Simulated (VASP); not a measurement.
Molecular dynamics of LiH₈ClO₄ (part 1 of 5)

System: LiH₈ClO₄ (disordered cell, 14 atoms in the cell).
Method: Kohn-Sham DFT of a periodic cell, LDA, VASP PAW LDA potentials, recommended, no spin polarisation (VASP 6.6.1).

It belongs to a series of runs on one base structure; here: dynamics from the last frame of the run before.

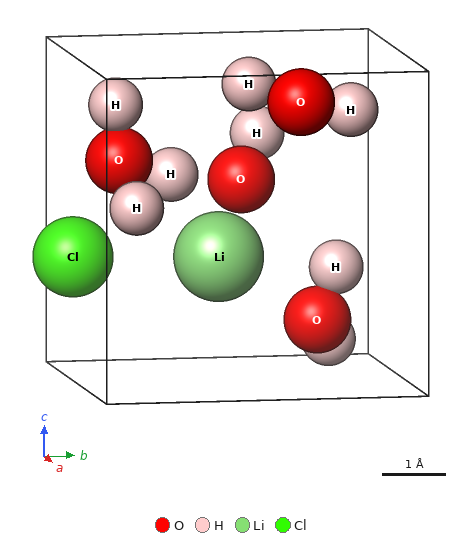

The structure as given in the input (spheres-only view of the cell of the calculation, seen slightly off an axis).

## INCAR
```
SYSTEM = LiH8ClO4
  ALGO = Fast
  EDIFF = 1E-5
  ENCUT = 520
  GGA = CA
  IBRION = 0
  ISIF = 2
  ISMEAR = -1
  ISYM = 0
  LASPH = .True.
  LCHARG = .False.
  LREAL = .False.
  LWAVE = .False.
  MDALGO = 2
  NELM = 80
  NELMIN = 4
  NSW = 40
  POTIM = 0.5
  PREC = Accurate
  RANDOM_SEED = 224024 0 0
  SIGMA = 0.05
  SMASS = 0
  TEBEG = 1500.0
  TEEND = 1500.0
```

## KPOINTS
```
k-points
0
Gamma
  1 1 1
  0 0 0
```

## POSCAR
```
LiH8ClO4
1.0
    5.2848030000      0.0000000000      0.0000000000
    0.0000000000      5.2848030000      0.0000000000
    0.0000000000      0.0000000000      5.2848030000
O H Li Cl
4 8 1 1
Direct
    0.4772276300      0.7525842300      0.1737389700
    0.4979110600      0.5121990000      0.6137325200
    0.6765310400      0.0995290700      0.7056705200
    1.0085773200      0.6022665600      0.9164215500
    0.3304522700      0.8142428300      0.0941305200
    0.4643469600      0.8132459300      0.3329006800
    0.3979568600      0.5801970400      0.7423885500
    0.5255309700      0.2893926200      0.6382223700
    0.8471187000      0.1223099100      0.5801502700
    0.6781352100      0.0882037700      0.8776291100
    0.9073486300      0.7761815000      0.8759920000
    0.8769733400      0.4646590800      0.9583116700
    0.2868503300      0.4816051200      0.3493199000
    0.0361842600      1.0763813800      0.3256339500
```

Run on 1 thread of AMD EPYC (Zen 3), 1656 GiB of memory available, shared host.

Run as:
```bash
cat potpaw_LDA.64/O/POTCAR potpaw_LDA.64/H/POTCAR potpaw_LDA.64/Li_sv/POTCAR potpaw_LDA.64/Cl/POTCAR > POTCAR
mpirun -np 1 vasp_gam > vasp.out
```

## OSZICAR
```
N       E                     dE             d eps       ncg     rms          rms(c)
DAV:   1     0.390864488146E+03    0.39086E+03   -0.24181E+04    58   0.140E+03
DAV:   2    -0.370090937717E+02   -0.42787E+03   -0.41588E+03    79   0.334E+02
DAV:   3    -0.724922191259E+02   -0.35483E+02   -0.35353E+02    68   0.108E+02
DAV:   4    -0.750879555637E+02   -0.25957E+01   -0.25874E+01   116   0.191E+01
DAV:   5    -0.751372653583E+02   -0.49310E-01   -0.49306E-01    68   0.223E+00    0.157E+01
RMM:   6    -0.678783608030E+02    0.72589E+01   -0.23246E+01    58   0.238E+01    0.569E+00
RMM:   7    -0.676792131836E+02    0.19915E+00   -0.30517E+00    65   0.797E+00    0.385E+00
RMM:   8    -0.675337433063E+02    0.14547E+00   -0.48740E-01    68   0.440E+00    0.553E-01
RMM:   9    -0.675464567964E+02   -0.12713E-01   -0.20247E-01    83   0.196E+00    0.371E-01
RMM:  10    -0.675496644060E+02   -0.32076E-02   -0.40111E-02    86   0.974E-01    0.207E-01
RMM:  11    -0.675512845047E+02   -0.16201E-02   -0.14968E-02    86   0.575E-01    0.102E-01
RMM:  12    -0.675520878305E+02   -0.80333E-03   -0.68245E-03    91   0.350E-01    0.679E-02
RMM:  13    -0.675523299178E+02   -0.24209E-03   -0.27547E-03    85   0.246E-01    0.361E-02
RMM:  14    -0.675524602256E+02   -0.13031E-03   -0.12914E-03    91   0.156E-01    0.222E-02
RMM:  15    -0.675525152220E+02   -0.54996E-04   -0.52329E-04    83   0.105E-01    0.105E-02
RMM:  16    -0.675525399161E+02   -0.24694E-04   -0.23354E-04    81   0.699E-02    0.613E-03
RMM:  17    -0.675525496568E+02   -0.97406E-05   -0.81530E-05    71   0.470E-02
      1 T=  1498. E= -.65035726E+02 F= -.67552550E+02 E0= -.67552550E+02  EK= 0.25168E+01 SP= 0.00E+00 SK= 0.00E+00
       N       E                     dE             d eps       ncg     rms          rms(c)
DAV:   1    -0.675928389582E+02   -0.40299E-01   -0.40079E+00    68   0.135E+01    0.524E-01
RMM:   2    -0.675981841837E+02   -0.53452E-02   -0.73361E-02    65   0.182E+00    0.286E-01
RMM:   3    -0.675987686473E+02   -0.58446E-03   -0.10672E-02    72   0.687E-01    0.127E-01
RMM:   4    -0.675989405672E+02   -0.17192E-03   -0.24950E-03    84   0.282E-01    0.550E-02
RMM:   5    -0.675990089858E+02   -0.68419E-04   -0.72905E-04    88   0.136E-01    0.163E-02
RMM:   6    -0.675990352513E+02   -0.26265E-04   -0.25229E-04    78   0.748E-02    0.967E-03
RMM:   7    -0.675990436254E+02   -0.83741E-05   -0.85170E-05    65   0.459E-02
      2 T=  1526. E= -.65035053E+02 F= -.67599044E+02 E0= -.67599044E+02  EK= 0.25639E+01 SP= 0.69E-04 SK= 0.15E-06
       N       E                     dE             d eps       ncg     rms          rms(c)
DAV:   1    -0.677725635097E+02   -0.17353E+00   -0.19052E-01    71   0.429E+00    0.238E-01
RMM:   2    -0.677749350537E+02   -0.23715E-02   -0.32579E-02    63   0.122E+00    0.145E-01
RMM:   3    -0.677749187809E+02    0.16273E-04   -0.34157E-03    70   0.405E-01    0.736E-02
RMM:   4    -0.677749435967E+02   -0.24816E-04   -0.80975E-04    82   0.166E-01    0.377E-02
RMM:   5    -0.677749589111E+02   -0.15314E-04   -0.26800E-04    80   0.897E-02    0.103E-02
RMM:   6    -0.677749702598E+02   -0.11349E-04   -0.12042E-04    75   0.539E-02    0.766E-03
RMM:   7    -0.677749727521E+02   -0.24923E-05   -0.32309E-05    55   0.334E-02
      3 T=  1625. E= -.65041975E+02 F= -.67774973E+02 E0= -.67774973E+02  EK= 0.27311E+01 SP= 0.18E-02 SK= 0.87E-04
       N       E                     dE             d eps       ncg     rms          rms(c)
DAV:   1    -0.679752009701E+02   -0.20023E+00   -0.21693E-02    63   0.335E+00    0.888E-02
RMM:   2    -0.679760087648E+02   -0.80779E-03   -0.90617E-03    58   0.685E-01    0.446E-02
RMM:   3    -0.679760627824E+02   -0.54018E-04   -0.72260E-04    61   0.179E-01    0.289E-02
RMM:   4    -0.679760701128E+02   -0.73304E-05   -0.14881E-04    76   0.706E-02    0.125E-02
RMM:   5    -0.679760713414E+02   -0.12286E-05   -0.23846E-05    47   0.270E-02
      4 T=  1737. E= -.65047576E+02 F= -.67976071E+02 E0= -.67976071E+02  EK= 0.29184E+01 SP= 0.91E-02 SK= 0.10E-02
       N       E                     dE             d eps       ncg     rms          rms(c)
DAV:   1    -0.681127098544E+02   -0.13664E+00   -0.19542E-02    84   0.361E+00    0.868E-02
RMM:   2    -0.681137034278E+02   -0.99357E-03   -0.11194E-02    59   0.759E-01    0.476E-02
RMM:   3    -0.681137524558E+02   -0.49028E-04   -0.72321E-04    64   0.183E-01    0.358E-02
RMM:   4    -0.681137498083E+02    0.26475E-05   -0.13232E-04    71   0.738E-02    0.176E-02
RMM:   5    -0.681137509958E+02   -0.11875E-05   -0.34197E-05    54   0.347E-02
      5 T=  1805. E= -.65049340E+02 F= -.68113751E+02 E0= -.68113751E+02  EK= 0.30335E+01 SP= 0.26E-01 SK= 0.44E-02
       N       E                     dE             d eps       ncg     rms          rms(c)
DAV:   1    -0.681532612107E+02   -0.39511E-01   -0.21267E-02    84   0.376E+00    0.797E-02
RMM:   2    -0.681545138948E+02   -0.12527E-02   -0.13457E-02    58   0.833E-01    0.518E-02
RMM:   3    -0.681545672937E+02   -0.53399E-04   -0.79868E-04    60   0.203E-01    0.432E-02
RMM:   4    -0.681545588334E+02    0.84603E-05   -0.15461E-04    64   0.828E-02    0.202E-02
RMM:   5    -0.681545620174E+02   -0.31840E-05   -0.57765E-05    58   0.416E-02
      6 T=  1808. E= -.65048011E+02 F= -.68154562E+02 E0= -.68154562E+02  EK= 0.30389E+01 SP= 0.57E-01 SK= 0.11E-01
       N       E                     dE             d eps       ncg     rms          rms(c)
DAV:   1    -0.681106156949E+02    0.43943E-01   -0.14833E-02    95   0.367E+00    0.716E-02
RMM:   2    -0.681116939148E+02   -0.10782E-02   -0.11551E-02    58   0.778E-01    0.471E-02
RMM:   3    -0.681117457381E+02   -0.51823E-04   -0.65752E-04    59   0.188E-01    0.417E-02
RMM:   4    -0.681117356152E+02    0.10123E-04   -0.11076E-04    64   0.728E-02    0.224E-02
RMM:   5    -0.681117371304E+02   -0.15152E-05   -0.44317E-05    57   0.391E-02
      7 T=  1754. E= -.65045701E+02 F= -.68111737E+02 E0= -.68111737E+02  EK= 0.29467E+01 SP= 0.10E+00 SK= 0.20E-01
       N       E                     dE             d eps       ncg     rms          rms(c)
DAV:   1    -0.680145496169E+02    0.97186E-01   -0.13405E-02    84   0.361E+00    0.709E-02
RMM:   2    -0.680156982965E+02   -0.11487E-02   -0.12152E-02    58   0.768E-01    0.413E-02
RMM:   3    -0.680157638229E+02   -0.65526E-04   -0.77791E-04    60   0.195E-01    0.392E-02
RMM:   4    -0.680157616871E+02    0.21358E-05   -0.15168E-04    68   0.749E-02    0.262E-02
RMM:   5    -0.680157600374E+02    0.16497E-05   -0.36033E-05    43   0.335E-02
      8 T=  1661. E= -.65043927E+02 F= -.68015760E+02 E0= -.68015760E+02  EK= 0.27907E+01 SP= 0.15E+00 SK= 0.27E-01
       N       E                     dE             d eps       ncg     rms          rms(c)
DAV:   1    -0.678916307167E+02    0.12413E+00   -0.13076E-02    79   0.338E+00    0.658E-02
RMM:   2    -0.678925683871E+02   -0.93767E-03   -0.98346E-03    58   0.709E-01    0.313E-02
RMM:   3    -0.678926340369E+02   -0.65650E-04   -0.67471E-04    58   0.181E-01    0.288E-02
RMM:   4    -0.678926370920E+02   -0.30552E-05   -0.10851E-04    66   0.666E-02    0.197E-02
RMM:   5    -0.678926360030E+02    0.10890E-05   -0.20983E-05    44   0.294E-02
      9 T=  1549. E= -.65042646E+02 F= -.67892636E+02 E0= -.67892636E+02  EK= 0.26034E+01 SP= 0.21E+00 SK= 0.32E-01
       N       E                     dE             d eps       ncg     rms          rms(c)
DAV:   1    -0.677637437054E+02    0.12889E+00   -0.13332E-02    79   0.318E+00    0.637E-02
RMM:   2    -0.677646542593E+02   -0.91055E-03   -0.94957E-03    58   0.686E-01    0.343E-02
RMM:   3    -0.677647115505E+02   -0.57291E-04   -0.65980E-04    57   0.181E-01    0.306E-02
RMM:   4    -0.677647098243E+02    0.17261E-05   -0.10067E-04    64   0.679E-02    0.195E-02
RMM:   5    -0.677647087734E+02    0.10509E-05   -0.32515E-05    51   0.345E-02
     10 T=  1437. E= -.65040562E+02 F= -.67764709E+02 E0= -.67764709E+02  EK= 0.24145E+01 SP= 0.28E+00 SK= 0.32E-01
       N       E                     dE             d eps       ncg     rms          rms(c)
DAV:   1    -0.676674769513E+02    0.97233E-01   -0.16319E-02    79   0.289E+00    0.671E-02
RMM:   2    -0.676682989116E+02   -0.82196E-03   -0.86307E-03    58   0.653E-01    0.440E-02
RMM:   3    -0.676683371905E+02   -0.38279E-04   -0.54965E-04    62   0.172E-01    0.336E-02
RMM:   4    -0.676683348036E+02    0.23869E-05   -0.10704E-04    71   0.674E-02    0.155E-02
RMM:   5    -0.676683357424E+02   -0.93884E-06   -0.29835E-05    47   0.317E-02
     11 T=  1348. E= -.65037091E+02 F= -.67668336E+02 E0= -.67668336E+02  EK= 0.22650E+01 SP= 0.34E+00 SK= 0.28E-01
       N       E                     dE             d eps       ncg     rms          rms(c)
DAV:   1    -0.676580144635E+02    0.10320E-01   -0.20114E-02    79   0.266E+00    0.778E-02
RMM:   2    -0.676587323482E+02   -0.71788E-03   -0.77254E-03    58   0.612E-01    0.485E-02
RMM:   3    -0.676587630856E+02   -0.30737E-04   -0.51607E-04    64   0.164E-01    0.329E-02
RMM:   4    -0.676587621378E+02    0.94774E-06   -0.10414E-04    66   0.687E-02    0.119E-02
RMM:   5    -0.676587648194E+02   -0.26816E-05   -0.36787E-05    59   0.355E-02
     12 T=  1315. E= -.65034482E+02 F= -.67658765E+02 E0= -.67658765E+02  EK= 0.22094E+01 SP= 0.39E+00 SK= 0.21E-01
       N       E                     dE             d eps       ncg     rms          rms(c)
DAV:   1    -0.677749438623E+02   -0.11618E+00   -0.17708E-02    84   0.258E+00    0.679E-02
RMM:   2    -0.677756221372E+02   -0.67827E-03   -0.71240E-03    58   0.585E-01    0.471E-02
RMM:   3    -0.677756605569E+02   -0.38420E-04   -0.52322E-04    67   0.157E-01    0.369E-02
RMM:   4    -0.677756583365E+02    0.22204E-05   -0.11490E-04    69   0.702E-02    0.146E-02
RMM:   5    -0.677756610201E+02   -0.26836E-05   -0.40825E-05    60   0.355E-02
     13 T=  1358. E= -.65036226E+02 F= -.67775661E+02 E0= -.67775661E+02  EK= 0.22822E+01 SP= 0.44E+00 SK= 0.16E-01
       N       E                     dE             d eps       ncg     rms          rms(c)
DAV:   1    -0.679934553575E+02   -0.21780E+00   -0.16800E-02    84   0.279E+00    0.623E-02
RMM:   2    -0.679943003680E+02   -0.84501E-03   -0.87437E-03    58   0.622E-01    0.475E-02
RMM:   3    -0.679943515769E+02   -0.51209E-04   -0.65676E-04    62   0.160E-01    0.423E-02
RMM:   4    -0.679943444096E+02    0.71674E-05   -0.14237E-04    59   0.721E-02    0.200E-02
RMM:   5    -0.679943481006E+02   -0.36910E-05   -0.39003E-05    51   0.331E-02
     14 T=  1461. E= -.65042503E+02 F= -.67994348E+02 E0= -.67994348E+02  EK= 0.24547E+01 SP= 0.48E+00 SK= 0.13E-01
       N       E                     dE             d eps       ncg     rms          rms(c)
DAV:   1    -0.682220078007E+02   -0.22766E+00   -0.20070E-02    76   0.315E+00    0.752E-02
RMM:   2    -0.682231660542E+02   -0.11583E-02   -0.12215E-02    58   0.725E-01    0.486E-02
RMM:   3    -0.682232415804E+02   -0.75526E-04   -0.95736E-04    62   0.187E-01    0.438E-02
RMM:   4    -0.682232354203E+02    0.61601E-05   -0.21390E-04    65   0.840E-02    0.205E-02
RMM:   5    -0.682232381046E+02   -0.26843E-05   -0.38810E-05    54   0.347E-02
     15 T=  1568. E= -.65049548E+02 F= -.68223238E+02 E0= -.68223238E+02  EK= 0.26347E+01 SP= 0.53E+00 SK= 0.14E-01
       N       E                     dE             d eps       ncg     rms          rms(c)
DAV:   1    -0.683552096165E+02   -0.13197E+00   -0.27534E-02    76   0.353E+00    0.100E-01
RMM:   2    -0.683566136006E+02   -0.14040E-02   -0.15357E-02    58   0.850E-01    0.456E-02
RMM:   3    -0.683567068112E+02   -0.93211E-04   -0.10762E-03    63   0.212E-01    0.395E-02
RMM:   4    -0.683567135914E+02   -0.67802E-05   -0.23986E-04    68   0.910E-02    0.187E-02
RMM:   5    -0.683567184434E+02   -0.48520E-05   -0.55926E-05    57   0.414E-02
     16 T=  1617. E= -.65053378E+02 F= -.68356718E+02 E0= -.68356718E+02  EK= 0.27168E+01 SP= 0.57E+00 SK= 0.17E-01
       N       E                     dE             d eps       ncg     rms          rms(c)
DAV:   1    -0.683326136688E+02    0.24100E-01   -0.19924E-02    92   0.357E+00    0.800E-02
RMM:   2    -0.683340150747E+02   -0.14014E-02   -0.14764E-02    58   0.846E-01    0.408E-02
RMM:   3    -0.683341246721E+02   -0.10960E-03   -0.12329E-03    71   0.225E-01    0.372E-02
RMM:   4    -0.683341279731E+02   -0.33009E-05   -0.17528E-04    66   0.861E-02    0.218E-02
RMM:   5    -0.683341318399E+02   -0.38668E-05   -0.65616E-05    65   0.467E-02
     17 T=  1573. E= -.65052120E+02 F= -.68334132E+02 E0= -.68334132E+02  EK= 0.26425E+01 SP= 0.62E+00 SK= 0.21E-01
       N       E                     dE             d eps       ncg     rms          rms(c)
DAV:   1    -0.681693232699E+02    0.16480E+00   -0.28496E-02    71   0.340E+00    0.820E-02
RMM:   2    -0.681705109460E+02   -0.11877E-02   -0.12918E-02    58   0.784E-01    0.449E-02
RMM:   3    -0.681705845026E+02   -0.73557E-04   -0.91512E-04    62   0.218E-01    0.378E-02
RMM:   4    -0.681705836311E+02    0.87149E-06   -0.17339E-04    72   0.834E-02    0.215E-02
RMM:   5    -0.681705831533E+02    0.47780E-06   -0.41817E-05    58   0.408E-02
     18 T=  1447. E= -.65046111E+02 F= -.68170583E+02 E0= -.68170583E+02  EK= 0.24317E+01 SP= 0.67E+00 SK= 0.22E-01
       N       E                     dE             d eps       ncg     rms          rms(c)
DAV:   1    -0.679533553343E+02    0.21723E+00   -0.31800E-02    71   0.331E+00    0.100E-01
RMM:   2    -0.679548109983E+02   -0.14557E-02   -0.15711E-02    58   0.868E-01    0.581E-02
RMM:   3    -0.679548865071E+02   -0.75509E-04   -0.10871E-03    64   0.236E-01    0.454E-02
RMM:   4    -0.679548895226E+02   -0.30156E-05   -0.25878E-04    77   0.103E-01    0.214E-02
RMM:   5    -0.679548932411E+02   -0.37184E-05   -0.58644E-05    70   0.461E-02
     19 T=  1296. E= -.65038266E+02 F= -.67954893E+02 E0= -.67954893E+02  EK= 0.21777E+01 SP= 0.72E+00 SK= 0.18E-01
       N       E                     dE             d eps       ncg     rms          rms(c)
DAV:   1    -0.678058049359E+02    0.14908E+00   -0.27516E-02    79   0.300E+00    0.846E-02
RMM:   2    -0.678070271159E+02   -0.12222E-02   -0.12940E-02    59   0.784E-01    0.536E-02
RMM:   3    -0.678070908760E+02   -0.63760E-04   -0.95246E-04    69   0.217E-01    0.422E-02
RMM:   4    -0.678070936289E+02   -0.27530E-05   -0.23681E-04    75   0.101E-01    0.175E-02
RMM:   5    -0.678070989613E+02   -0.53324E-05   -0.64496E-05    65   0.478E-02
     20 T=  1190. E= -.65033610E+02 F= -.67807099E+02 E0= -.67807099E+02  EK= 0.19998E+01 SP= 0.76E+00 SK= 0.11E-01
       N       E                     dE             d eps       ncg     rms          rms(c)
DAV:   1    -0.678007872892E+02    0.63063E-02   -0.24503E-02    71   0.268E+00    0.586E-02
RMM:   2    -0.678015908545E+02   -0.80357E-03   -0.82931E-03    58   0.623E-01    0.353E-02
RMM:   3    -0.678016416975E+02   -0.50843E-04   -0.64282E-04    66   0.174E-01    0.312E-02
RMM:   4    -0.678016429809E+02   -0.12834E-05   -0.14675E-04    69   0.803E-02    0.132E-02
RMM:   5    -0.678016499663E+02   -0.69855E-05   -0.73078E-05    57   0.390E-02
     21 T=  1172. E= -.65035370E+02 F= -.67801650E+02 E0= -.67801650E+02  EK= 0.19692E+01 SP= 0.79E+00 SK= 0.43E-02
       N       E                     dE             d eps       ncg     rms          rms(c)
DAV:   1    -0.679148558665E+02   -0.11321E+00   -0.19995E-02    76   0.267E+00    0.441E-02
RMM:   2    -0.679155544107E+02   -0.69854E-03   -0.71154E-03    58   0.552E-01    0.359E-02
RMM:   3    -0.679156150317E+02   -0.60621E-04   -0.73204E-04    72   0.156E-01    0.323E-02
RMM:   4    -0.679156184831E+02   -0.34513E-05   -0.19678E-04    69   0.736E-02    0.147E-02
RMM:   5    -0.679156223750E+02   -0.38919E-05   -0.41186E-05    58   0.341E-02
     22 T=  1228. E= -.65041239E+02 F= -.67915622E+02 E0= -.67915622E+02  EK= 0.20638E+01 SP= 0.81E+00 SK= 0.90E-03
       N       E                     dE             d eps       ncg     rms          rms(c)
DAV:   1    -0.680588957452E+02   -0.14328E+00   -0.16397E-02    79   0.277E+00    0.717E-02
RMM:   2    -0.680594815771E+02   -0.58583E-03   -0.65006E-03    58   0.589E-01    0.371E-02
RMM:   3    -0.680595216858E+02   -0.40109E-04   -0.52763E-04    64   0.160E-01    0.251E-02
RMM:   4    -0.680595265917E+02   -0.49059E-05   -0.10486E-04    66   0.662E-02    0.106E-02
RMM:   5    -0.680595287911E+02   -0.21994E-05   -0.30574E-05    48   0.310E-02
     23 T=  1308. E= -.65046065E+02 F= -.68059529E+02 E0= -.68059529E+02  EK= 0.21978E+01 SP= 0.82E+00 SK= 0.14E-04
       N       E                     dE             d eps       ncg     rms          rms(c)
DAV:   1    -0.681532250025E+02   -0.93698E-01   -0.17077E-02    79   0.280E+00    0.783E-02
RMM:   2    -0.681539060604E+02   -0.68106E-03   -0.76953E-03    58   0.645E-01    0.372E-02
RMM:   3    -0.681539425592E+02   -0.36499E-04   -0.53468E-04    62   0.170E-01    0.261E-02
RMM:   4    -0.681539455391E+02   -0.29799E-05   -0.10533E-04    75   0.677E-02    0.118E-02
RMM:   5    -0.681539481164E+02   -0.25773E-05   -0.34793E-05    56   0.323E-02
     24 T=  1364. E= -.65047220E+02 F= -.68153948E+02 E0= -.68153948E+02  EK= 0.22927E+01 SP= 0.81E+00 SK= 0.19E-03
       N       E                     dE             d eps       ncg     rms          rms(c)
DAV:   1    -0.681727251851E+02   -0.18780E-01   -0.22634E-02    84   0.282E+00    0.806E-02
RMM:   2    -0.681735830841E+02   -0.85790E-03   -0.96890E-03    58   0.677E-01    0.381E-02
RMM:   3    -0.681736464923E+02   -0.63408E-04   -0.80962E-04    65   0.190E-01    0.305E-02
RMM:   4    -0.681736512719E+02   -0.47796E-05   -0.18719E-04    70   0.799E-02    0.153E-02
RMM:   5    -0.681736545036E+02   -0.32317E-05   -0.44656E-05    56   0.368E-02
     25 T=  1381. E= -.65045555E+02 F= -.68173655E+02 E0= -.68173655E+02  EK= 0.23208E+01 SP= 0.81E+00 SK= 0.74E-03
```

Run time: the LDA dynamics run behind this (14 atoms in its input) needed 2.2 min (wall time) on one MPI rank of AMD EPYC 7R13 (Zen 3). The machine was shared with other jobs.
